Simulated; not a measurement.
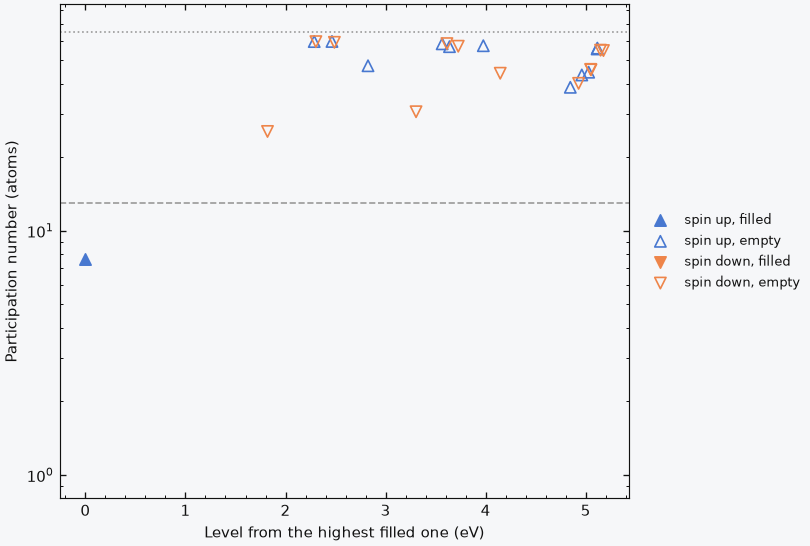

Write a caption with the findings.

Levels near the gap of a 65-atom cell against the number of atoms over which each spreads (dotted: all atoms; dashed: a fifth of them). Host BN with Li on a site of B and interstitial B. System: B32LiN32 (defect cell), 65 atoms in the cell. Method: DFT, HSE06, PAW, plane waves, one k point, (0.25, 0.25, 0.25), 420 eV cutoff.

1 of the 24 levels shown spreads over less than a fifth of the cell: 0.00 eV (spin up, filled, over about 8 atoms, mostly B). The lowest empty level lies 1.82 eV above the highest filled one. The cell's moment is 1.0 μB.

One k point in a finite cell, so levels carry errors of tenths of an eV.

The HSE06 single point behind this (65 atoms in its input) needed 19 s on one NVIDIA H100 GPU, with 2 threads of AMD EPYC 7R13. The host was shared, so the time is rough. The program was a development build.
